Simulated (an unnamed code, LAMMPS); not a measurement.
# How settings change the result for aqueous H3O+ and HSO4-, 1.6 mol of acid per kg of water at 300 K (224 atoms), part 2 of 4

One fixed geometry of aqueous H3O+ and HSO4-, 1.6 mol of acid per kg of water at 300 K (224 atoms) is solved on a ladder of settings. A setting counts as converged where the r.m.s. difference of forces stays under 1 % of the r.m.s. force.

unnamed code; Kohn-Sham DFT, PBE+D4, PAW (set soft_2), plane waves.

The cell: 78 O, 2 S and 144 H. The network of contacts between molecules at the start is that of the classical potential that made the cell. The density was typed from a rule of thumb and may lie off the real one at this temperature. Sampling is at Γ alone, for a cell whose shortest periodic width is 13 Å.

So far. Step 3 (Plane-wave single point): The r.m.s. force component of 0.57 eV/Å and the pressure of -1.1 GPa set the scale for the differences below.

**4. Charge -1 (spin polarised)**

One electron is added with the atoms held, which probes the frontier levels; spin is allowed.

input.yaml

```yaml
crystal:
  lattice:
    - [13.03711, 0.0, 0.0]
    - [0.0, 13.03711, 0.0]
    - [0.0, 0.0, 13.03711]
  atoms:
    [... the 224 atom lines of step 3 ...]
total_charge: -1
kpoints:
  mp_grid: { grid: [1, 1, 1] }
hamiltonian:
  xc: pbe
  dispersion: d4
scf:
  occupations: { method: fermi_dirac, width: 0.025 }
  lower_state_search: "off"
output:
  forces: true
  stress: true
  populations: intrinsic
  dos:
    method: { smearing: { sigma: 0.15 } }
    de: 0.1
    projected: { site_lists: { H: [H], O: [O], S: [S] } }
  eigenvalues: true
  write_density: true
  write_potential: true
  volumetric_format: npy
magnetization:
  spin_polarized: true
```

Command:

```sh
$ dft run input.yaml --threads 8 --pin off --max-ram 15872MiB --backend cpu --events-out ev --progress --plain --runs-dir out
```

Numbers of over 12 decimals in the logs are rounded to 6 here.

What it wrote:

```text
[...]
Crystal: 224 atoms, lattice volume = 2215.869 Å³
Basis set: ecut = 420 eV, 43387 PW (Γ), exchange–correlation on 180×180×180 points (8 copies of the dense FFT grid, shifted against one another)
Bands: 537, of which v1, the nominal top of the filled ones, is band 313 counted from 1 (312 counted from 0)
Symmetry: 1 space group operations
[...]
k-points: 1
[...]
SCF iter   1: F=—  HF=-48449.386377 eV  |F-HF|=—  |Δ(HF+E_count)|=         —  Δρ=5.65e-2 (↑5.65e-2 ↓5.65e-2)  dr2=2.49e2  dr2_m=0.00e0  M=0.000 μB ∫|m|=0.000 μB  β_m=0.30  ethr=3.10e-3  ⟨swp⟩=5.0  Hψ=2248  notcnv=0  defer=137
[...]
spin=Collinear: Resta preconditioning applied to the charge; magnetization (m = ρ↑ − ρ↓) channel mixes plain (no charge-response kernel on spin).
SCF iter   2: F=—  HF=-48388.616049 eV  |F-HF|=—  |Δ(HF+E_count)|=    6.08e1  Δρ=2.66e-2 (↑2.66e-2 ↓2.66e-2)  dr2=4.88e1  dr2_m=0.00e0  M=0.000 μB ∫|m|=0.000 μB  β_m=0.40  ethr=3.10e-3  ⟨swp⟩=3.0  Hψ=937  notcnv=0  defer=218
SCF iter   3: F=—  HF=-48378.204362 eV  |F-HF|=—  |Δ(HF+E_count)|=    1.04e1  Δρ=1.28e-2 (↑1.28e-2 ↓1.28e-2)  dr2=6.33e0  dr2_m=0.00e0  M=0.000 μB ∫|m|=0.000 μB  β_m=0.65  ethr=3.10e-3  ⟨swp⟩=4.0  Hψ=937  notcnv=0  defer=218
[...]
SCF iter  12: F=—  HF=-48377.435467 eV  |F-HF|=—  |Δ(HF+E_count)|=   1.68e-6  Δρ=2.59e-6 (↑2.59e-6 ↓2.59e-6)  dr2=4.14e-7  dr2_m=0.00e0  M=0.000 μB ∫|m|=0.000 μB  β_m=0.62  ethr=8.02e-10  ⟨swp⟩=3.0  Hψ=634  notcnv=0  defer=217
SCF iter  13: F=-48377.435467 eV  HF=-48377.435467 eV  |F-HF|=6.08e-8  |Δ(HF+E_count)|=   6.95e-8  Δρ=9.31e-7 (↑9.31e-7 ↓9.31e-7)  dr2=4.39e-8  dr2_m=0.00e0  M=0.000 μB ∫|m|=0.000 μB  ethr=1.60e-11  ⟨swp⟩=19.0  Hψ=4750  notcnv=0
SCF 1 converged in 13 iterations: F = -48377.435467 eV  dr2 = 4.39e-8
[...]
SCF converged after 13 iterations
Magnetization: 0.0000 μB (312.5000 up, 312.5000 down)
Absolute magnetization: 0.0000 μB (∫|ρ↑−ρ↓|)
[...]
Per-site moments (μB) at R_I (Å): [(0.0, 0.407857), (0.0, 0.591993), (0.0, 0.605713), (0.0, 0.591993), (0.0, 0.604955), (0.0, 0.407857), (0.0, 0.414955), (0.0, 0.581086), [...]
Free energy (F): -48377.435467 eV
[...]
Internal energy: -48377.400809 eV  (E = F + TS)
E sigma→0 (E₀):  -48377.418138 eV
Entropy (-TS):   -0.034657 eV (-0.155 meV/atom)
Fermi energy:    2.262025 eV
[...]
Σ components = -48377.435467   (vs F -48377.435467, Δ=0.00e0)
--- Forces (eV/Å), atoms counted from 1 ---
  atom   1  O     -0.41578136    -0.52241835    -0.07346777
  atom   2  S      0.60438654     2.54146543     0.69994301
  atom   3  O     -1.25935150    -0.36947244    -0.25289211
  atom   4  O      0.49447210    -0.72885941     0.09027483
[...]
atom 224  H      0.33470146     0.57598225     0.15270597
  max |Σ_I F_I| component: 3.57e-5 eV/Å
--- Stress (GPa, compression-positive) ---
       -0.950286       0.002775       0.150367
        0.002775      -1.245480       0.032432
        0.150367       0.032432      -0.707809
  P = ⅓ Tr σ = -0.9679 GPa (-9.679 kbar)
--- Band table (eV) ---
[...]
--- intrinsic populations: 224 sites ---
  site symbol       q [e]    m [muB]
     0      O      6.7818     0.0000
     1      S      3.5723     0.0000
     2      O      6.8385     0.0000
[...]
223      H      0.6378     0.0000
  spilling = -0.000000 (of n_electrons = 625.000000)
```

Wall time 35 s (8 threads of Arm Neoverse V2, shared host); peak memory 5.2 GiB; 4.4 min of CPU time.

The program notes that spin was on with no starting moments.

Keys that differ from the reference: magnetization.spin_polarized = true, scf.lower_state_search = "off" and total_charge = -1.

Forces differ from the reference by 44 meV/Å r.m.s., 7.6 % of their size. The charged cell sits on a uniform background, and 2 levels, counted over both spins, are partly filled, with a moment of 0.00 μB; smearing, self-interaction or a start without moments can each leave the charge so.

The run gave:

```
free energy                             : -48377.4355 eV
free energy per atom                    : -215.9707 eV/atom
SCF cycles                              : 13
pressure                                : -0.9679 GPa
r.m.s. force component                  : 0.5555 eV/Å
longest force                           : 3.527 eV/Å
Fermi energy                            : 2.262 eV
levels partly filled by over 2 per cent : 2
```

Length of the force by element and coordination:

```
element  coordination  atoms  mean length of the force (eV/Å)  spread   least  most
      H           all    144                            0.895   0.339  0.0662  1.75
      O           all     78                            0.752   0.470  0.0943  3.53
      O             1      6                             1.59   0.953   0.579  3.53
      O             2     70                            0.676   0.312  0.0943  1.45
      O             3      2                            0.912   0.364   0.548  1.28
      S           all      2                             2.66  0.0487    2.61  2.70
```

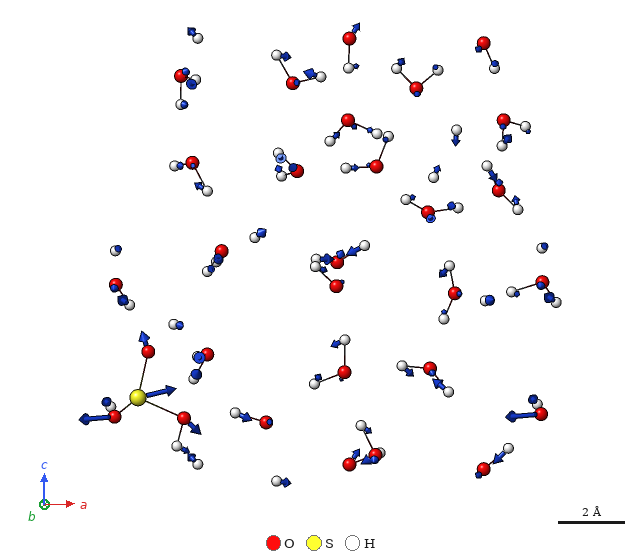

Forces as arrows; the longest in the cell is 3.53 eV/Å. Drawn is a slice 4 Å thick, seen along the normal of the ac plane. Bonds to atoms that aren't drawn are left out.

Intrinsic-atomic-orbital charges by element and coordination:

```
element  coordination  atoms  mean charge (e)  spread   least    most
      H           all    144            0.377  0.0132   0.350   0.431
      O           all     78           -0.772  0.0473  -0.867  -0.567
      O             1      6           -0.841   0.017  -0.867  -0.816
      O             2     70           -0.771  0.0297  -0.844  -0.704
      O             3      2           -0.569  0.0019  -0.571  -0.567
      S           all      2             2.46  0.0312    2.43    2.49
```

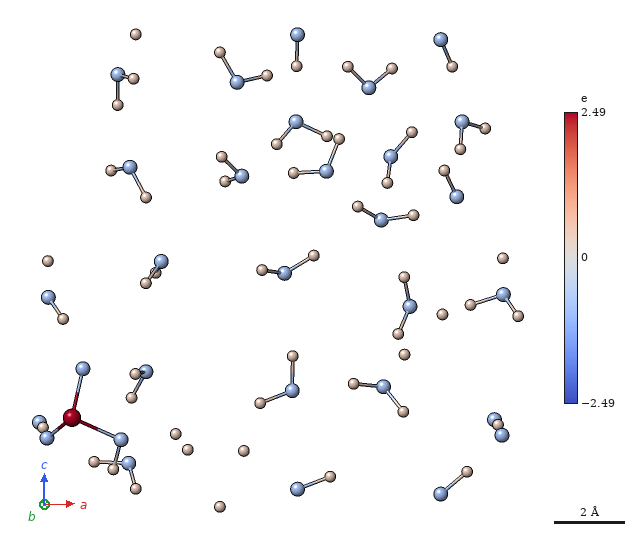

Atoms coloured by intrinsic-atomic-orbital charge. Drawn is a slice 4 Å thick, seen along the normal of the ac plane. Bonds to atoms that aren't drawn are left out.

Density of states as counts of states in windows of 1 eV (from the Fermi level), total and the larger projections:

```
from (eV)  to (eV)  total up  total down   O p   H s  O s
      -14      -13       2.2         2.2   3.0   0.9  0.2
      -13      -12       8.7         8.7  11.7   3.7  0.7
      -12      -11      28.8        28.8  39.6  16.4  0.5
      -11      -10      35.4        35.4  49.3  19.2  0.9
      -10       -9       5.8         5.8   8.5   2.0  0.7
       -9       -8      19.2        19.2  31.2   3.2  3.1
       -8       -7      28.7        28.7  47.6   4.1  4.9
       -7       -6      29.0        29.0  51.6   2.0  3.5
       -6       -5      44.0        44.0  85.7   0.6  0.7
       -5       -4      30.0        30.0  59.2   0.3  0.1
       -4       -3       0.2         0.2   0.3   0.0  0.0
       -3       -1       0.0         0.0   0.0   0.0  0.0
       -1        0       0.3         0.3   0.0   0.4  0.2
        0        1       1.2         1.2   0.2   1.3  0.5
        1        2       7.8         7.8   1.8   7.9  2.5
        2        3      13.4        13.4   2.8  13.8  3.8
        3        4      15.8        15.8   3.7  13.6  3.3
        4        5      27.8        27.8   5.4  19.6  3.7
```

Between -26 and -14 eV lie 154 more states.

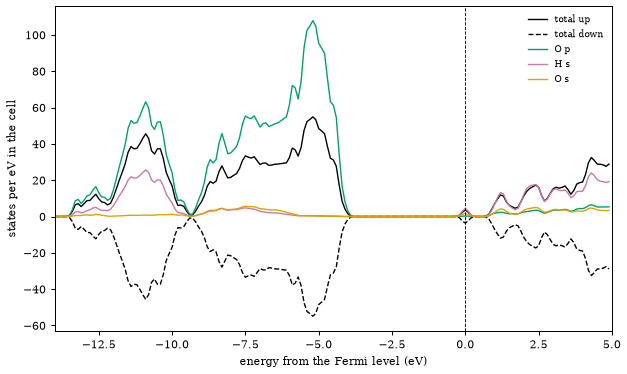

Total and projected density of states, with the broadening of the input. Down spins are drawn downwards.

The levels nearest the highest filled one (over half full), pooled over k-points and spins:

```
level less the highest filled one (eV)  occupation
                                -0.204           1
                                -0.204           1
                                -0.178           1
                                -0.178           1
                                     0           1
                                     0           1
                                  4.15         0.5
                                  4.15         0.5
                                  5.12           0
                                  5.12           0
                                  5.24           0
                                  5.24           0
```

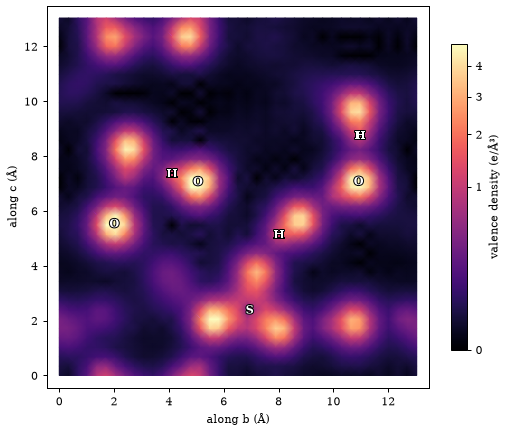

Valence density in the bc plane at fractional x = 0.015, with atoms of S and O and H within 0.2 Å of it. It is the smooth field of the valence electrons, not physical close to the nuclei. The map starts off the cell's origin, so that atoms lie inside it. The colour scale is stretched toward low values.

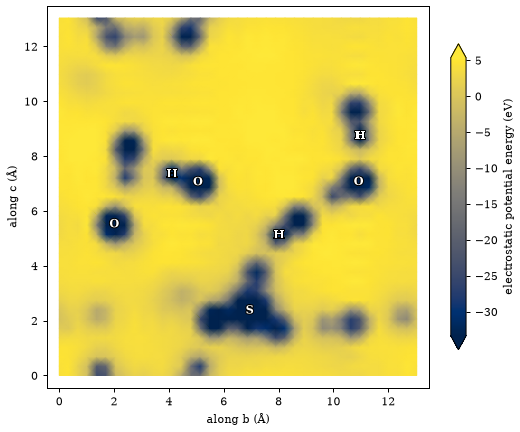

Electrostatic potential energy in the bc plane at fractional x = 0.015, with atoms of S and O and H within 0.2 Å of it. With pseudopotentials it is smooth inside the atoms' cores, unlike the true potential. The map starts off the cell's origin, so that atoms lie inside it.

**5. Accuracy high**

The program's preset is set to high. The cutoff stays at 420 eV, so this doesn't test the plane-wave basis.

input.yaml, the sections that differ from step 4:

```yaml
scf:
  occupations: { method: fermi_dirac, width: 0.025 }
output:
  forces: true
  stress: true
  populations: true
  dos:
    method: { smearing: { sigma: 0.08 } }
    de: 0.1
    projected: { site_lists: { H: [H], O: [O], S: [S] } }
  eigenvalues: true
accuracy: high
# crystal, kpoints, hamiltonian: as in step 4
# total_charge: removed
# magnetization: removed
```

What it wrote:

```text
[...]
Crystal: 224 atoms, lattice volume = 2215.869 Å³
Basis set: ecut = 420 eV, 43387 PW (Γ), exchange–correlation on 200×200×200 points (8 copies of the dense FFT grid, shifted against one another)
Bands: 536, of which v1, the nominal top of the filled ones, is band 312 counted from 1 (311 counted from 0)
Symmetry: 1 space group operations
[...]
k-points: 1
[...]
SCF iter   1: F=—  HF=-48379.806217 eV  |F-HF|=—  |Δ(HF+E_count)|=         —  Δρ=3.31e-3  dr2=3.18e-1  ethr=1.77e-3  ⟨swp⟩=7.0  Hψ=2574  notcnv=0  defer=103
[...]
SCF iter  11: F=—  HF=-48379.593521 eV  |F-HF|=—  |Δ(HF+E_count)|=  5.02e-10  Δρ=3.67e-7  dr2=2.24e-9  ethr=2.99e-12  ⟨swp⟩=2.0  Hψ=631  notcnv=0
SCF iter  12: F=-48379.593521 eV  HF=-48379.593521 eV  |F-HF|=5.82e-11  |Δ(HF+E_count)|=  4.22e-10  Δρ=1.22e-7  dr2=3.02e-10  ethr=1.00e-12  ⟨swp⟩=4.0  Hψ=1315  notcnv=0
SCF 1 converged in 12 iterations: F = -48379.593521 eV  dr2 = 3.02e-10
[...]
SCF converged after 12 iterations
Free energy (F): -48379.593521 eV
[...]
Internal energy: -48379.593521 eV  (E = F + TS)
E sigma→0 (E₀):  -48379.593521 eV
Fermi energy:    0.235372 eV
[...]
Σ components = -48379.593521   (vs F -48379.593521, Δ=0.00e0)
--- Forces (eV/Å), atoms counted from 1 ---
  atom   1  O     -0.41637902    -0.55338227    -0.05423536
  atom   2  S      0.73174324     2.70832771     0.64981877
  atom   3  O     -1.32789419    -0.37517181    -0.36441890
  atom   4  O      0.36384605    -0.73076723     0.25591930
[...]
atom 224  H      0.36348724     0.60211261     0.19651585
  max |Σ_I F_I| component: 4.53e-6 eV/Å
--- Stress (GPa, compression-positive) ---
       -1.087974       0.024072       0.146514
        0.024072      -1.413356       0.028288
        0.146514       0.028288      -0.875181
  P = ⅓ Tr σ = -1.1255 GPa (-11.255 kbar)
--- Band table (eV) ---
[...]
--- Löwdin populations: 224 sites ---
  site symbol       q [e]
     0      O      6.6647
     1      S      3.5152
     2      O      6.7072
[...]
223      H      0.6258
  spilling = 0.011839 (of n_electrons = 624.000000)
```

It took 29 s on 8 threads; peak memory 3.4 GiB; 3.7 min of CPU time.

Forces differ from the reference by 0.01 meV/Å r.m.s., 0.0017 % of their size, well within a tolerance of 1 %.

**6. Cutoff 200 eV**

The basis is cut, and this run measures the price in accuracy. It goes from 420 to 200 eV.

input.yaml, the sections that differ from step 5:

```yaml
output:
  forces: true
  stress: true
  populations: intrinsic
  dos:
    method: { smearing: { sigma: 0.1 } }
    de: 0.1
    projected: { site_lists: { H: [H], O: [O], S: [S] } }
  eigenvalues: true
basis:
  ecutwfc: "200 eV"
# crystal, kpoints, hamiltonian, scf: as in step 5
# accuracy: removed
```

What it wrote:

```text
Warning: basis.ecutwfc = 200 eV is below the records' recommended 420 eV, and the density's cutoff is lower with it unless basis.ecutrho_ratio is high enough to keep the records' density cutoff: compare with a run at a higher cutoff
[...]
Crystal: 224 atoms, lattice volume = 2215.869 Å³
Basis set: ecut = 200 eV, 14243 PW (Γ), exchange–correlation on 128×128×128 points (8 copies of the dense FFT grid, shifted against one another)
Bands: 536, of which v1, the nominal top of the filled ones, is band 312 counted from 1 (311 counted from 0)
Symmetry: 1 space group operations
[...]
k-points: 1
[...]
SCF iter   1: F=—  HF=-47891.407693 eV  |F-HF|=—  |Δ(HF+E_count)|=         —  Δρ=1.14e-1  dr2=1.12e2  ethr=1.77e-3  ⟨swp⟩=6.0  Hψ=2496  notcnv=0  defer=81
[...]
SCF iter  12: F=-47852.407557 eV  HF=-47852.407557 eV  |F-HF|=5.53e-10  |Δ(HF+E_count)|=   2.70e-8  Δρ=6.99e-7  dr2=6.51e-9  ethr=1.60e-11  ⟨swp⟩=15.0  Hψ=3353  notcnv=0
SCF 1 converged in 12 iterations: F = -47852.407557 eV  dr2 = 6.51e-9
[...]
SCF converged after 12 iterations
Free energy (F): -47852.407557 eV
[...]
Internal energy: -47852.407557 eV  (E = F + TS)
E sigma→0 (E₀):  -47852.407557 eV
Fermi energy:    0.147234 eV
[...]
--- Forces (eV/Å), atoms counted from 1 ---
  atom   1  O      0.55403693    -0.66483560     0.15042054
  atom   2  S      0.51409840     1.28538907     0.25620677
  atom   3  O     -1.19183637     0.09364469    -1.21118423
  atom   4  O     -0.34010339    -0.08569486     1.32509621
  atom   5  O      0.66527508    -0.39903432     0.55245670
  atom   6  H      0.33680385     0.77534782     0.01097667
  atom   7  O      0.91859138     0.52683107    -1.79461580
  atom   8  S      1.66795502     0.19742536     0.69430008
  atom   9  O     -0.58869318    -0.45834711    -0.19464665
  atom  10  O     -0.33049396     0.06324490    -0.48541568
  atom  11  O     -1.70961159     0.96395801     0.33565947
  atom  12  H      0.80335604    -0.54176266     0.62818865
  atom  13  O      0.76215448    -0.17631518     0.23691386
  atom  14  H     -0.68776022    -0.15278405     0.32444536
[...]
atom 223  H      0.19427725    -1.93932277     0.68379171
  atom 224  H      0.77166076     1.22341940     0.63033132
  max |Σ_I F_I| component: 6.61e-4 eV/Å
--- Stress (GPa, compression-positive) ---
       -4.299820       0.110068       0.078753
        0.110068      -4.686519       0.297415
        0.078753       0.297415      -3.485394
  P = ⅓ Tr σ = -4.1572 GPa (-41.572 kbar)
--- Band table (eV) ---
[...]
--- intrinsic populations: 224 sites ---
  site symbol       q [e]
     0      O      6.7999
     1      S      3.5487
     2      O      6.8528
[...]
223      H      0.6170
  spilling = -0.000000 (of n_electrons = 624.000000)
```

Elapsed: 14 s, on 8 threads; peak memory 1.4 GiB.

The program notes that the cutoff lies under the one recommended for these potentials.

Forces differ from the reference by 594 meV/Å r.m.s., 104 % of their size, far over a tolerance of 1 %; the energy by +2354 meV/atom, the pressure by -3.0 GPa and the gap by -0.46 eV. The setting is coarser than the default on purpose.

**7. Functional r2SCAN+D4 (500 eV)**

The meta-GGA r2SCAN uses the kinetic energy density as well as the density and its gradient. Besides, the parameters of the dispersion term change with the functional and the cutoff goes from 420 to 500 eV.

This step: Kohn-Sham DFT, r2SCAN+D4, PAW (set soft_2), plane waves (unnamed code).

input.yaml: that of step 6 with these lines changed.

```diff
@@ -10,3 +10,3 @@
 hamiltonian:
-  xc: pbe
+  xc: r2scan
   dispersion: d4
@@ -23,3 +23 @@
   eigenvalues: true
-basis:
-  ecutwfc: "200 eV"
```

What it wrote:

```text
[...]
Crystal: 224 atoms, lattice volume = 2215.869 Å³
Basis set: ecut = 500 eV, 56259 PW (Γ), exchange–correlation on 384×384×384 points (64 copies of the dense FFT grid, shifted against one another)
Bands: 536, of which v1, the nominal top of the filled ones, is band 312 counted from 1 (311 counted from 0)
Symmetry: 1 space group operations
[...]
k-points: 1
[...]
SCF iter   1: F=—  HF=-48478.179129 eV  |F-HF|=—  |Δ(HF+E_count)|=         —  Δρ=6.45e-3  dr2=9.89e-1  dr2_τ=1.05e1  ethr=1.77e-3  ⟨swp⟩=6.0  Hψ=2266  notcnv=0  defer=190
[...]
SCF iter   8: F=—  HF=-48475.110478 eV  |F-HF|=—  |Δ(HF+E_count)|=   6.58e-6  Δρ=8.56e-6  dr2=1.38e-6  dr2_τ=1.84e-7  ethr=1.15e-9  ⟨swp⟩=3.0  Hψ=708  notcnv=0  defer=216
SCF iter   9: F=-48475.110479 eV  HF=-48475.110479 eV  |F-HF|=2.01e-7  |Δ(HF+E_count)|=   1.04e-6  Δρ=1.95e-6  dr2=9.69e-8  dr2_τ=9.38e-9  ethr=1.60e-11  ⟨swp⟩=17.0  Hψ=4306  notcnv=0
SCF 1 converged in 9 iterations: F = -48475.110479 eV  dr2 = 9.69e-8
[...]
SCF converged after 9 iterations
Free energy (F): -48475.110479 eV
[...]
Internal energy: -48475.110479 eV  (E = F + TS)
E sigma→0 (E₀):  -48475.110479 eV
Fermi energy:    0.044216 eV
[...]
Σ components = -48475.110479   (vs F -48475.110479, Δ=0.00e0)
--- Forces (eV/Å), atoms counted from 1 ---
  atom   1  O     -0.18410176    -1.20984278    -0.01296136
  atom   2  S      0.73228275     2.79509895     0.59213330
  atom   3  O     -1.55040350    -0.07338244    -1.10883881
  atom   4  O     -0.07650724    -0.44932478     0.93954775
[...]
atom 224  H      0.57251914     0.92033352     0.44208860
  max |Σ_I F_I| component: 9.85e-5 eV/Å
--- Stress (GPa, compression-positive) ---
       -3.225110       0.028621       0.080660
        0.028623      -3.571740       0.108053
        0.080659       0.108053      -2.950875
  P = ⅓ Tr σ = -3.2492 GPa (-32.492 kbar)
--- Band table (eV) ---
[...]
--- intrinsic populations: 224 sites ---
  site symbol       q [e]
     0      O      6.7960
     1      S      3.5122
     2      O      6.8592
[...]
223      H      0.6250
  spilling = 0.000000 (of n_electrons = 624.000000)
```

Wall time 50 s (8 threads); peak memory 6.3 GiB; 6.4 min of CPU time.

Forces differ from the reference by 272 meV/Å r.m.s., 47 % of their size; the pressure by -2.1 GPa and the gap by +0.62 eV. It took 50 s and 9 cycles; the reference's time can't be set against it, since the two runs asked for unlike analyses.

(Part 2 of 4 ends here.)

[Logs are printed without paths, hosts, clocks, repeated set-up lines and the standing remarks that a program may print on its own settings, such as how far it seeks lower states.]

[Hosts, paths, dates, database ids (printed as entryN), source tags and the programs' standing remarks are cut or masked in the printed files.]
